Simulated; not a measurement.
U⁵⁹⁺ (Z = 92, 33 electrons); electrons: [Ar] 3d10 4s2 4p3 (high spin). Computed with the in-house radial solver: non-relativistic Kohn-Sham, LDA (Slater exchange, Perdew-Wang correlation), spin-polarised, spherical densities, point nucleus.

```
Z 92
configuration [Ar] 3d10 4s2 4p3
relativity non-relativistic
functional lda,pw
spin polarised
nucleus point
```

Wanted: the radial spin density.

The curve integrates to 3 unpaired electrons, held by 4p (+3). Its largest value, 13.9 electrons/bohr, lies near r = 0.31 bohr. Regions of the opposite sign are negligible. At the nucleus the spin density is −11.5 bohr⁻³.

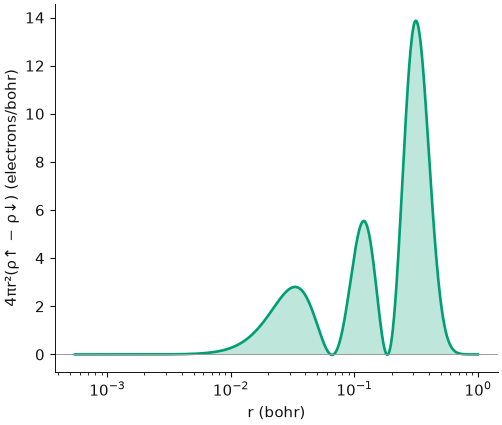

The run behind this took 0.16 s of wall time on one thread (processor not recorded).
